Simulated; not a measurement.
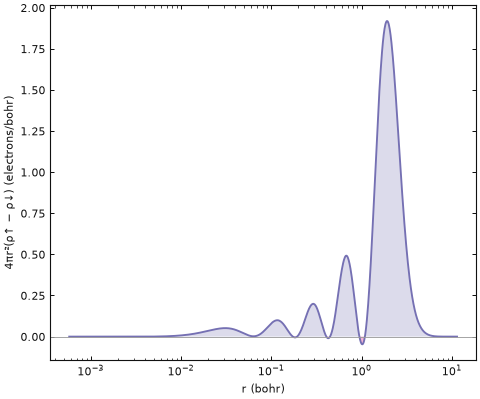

System: the francium ion Fr³⁺, configuration [Xe] 4f14 5d10 6s2 6p3.5 6d0.5 (6p: 3 up, 0.5 down, 6d: 0.5 up, 0 down). Level of theory: scalar-relativistic Kohn-Sham, r2SCAN, spin-polarised, spherical densities, finite nucleus. Computed with the in-house radial solver.

```
Z 87
configuration [Hg] 6p3.5 6d0.5 7s0 5f0
relativity scalar-relativistic
functional r2scan,r2scan
spin polarised
nucleus finite rms 5.6951 fm
c 137.035999084
```

The plot shows the radial spin density.

Question: Describe it and give its main numbers.

Answer: The curve integrates to 3 unpaired electrons, held by 6p (+2.5) and 6d (+0.5). Its largest value, 1.92 electrons/bohr, lies near r = 1.9 bohr. Regions of the opposite sign hold 0.0048 electrons in all, from the polarisation of filled shells.

Timing: the run behind this took 0.32 s on one thread (processor not recorded).
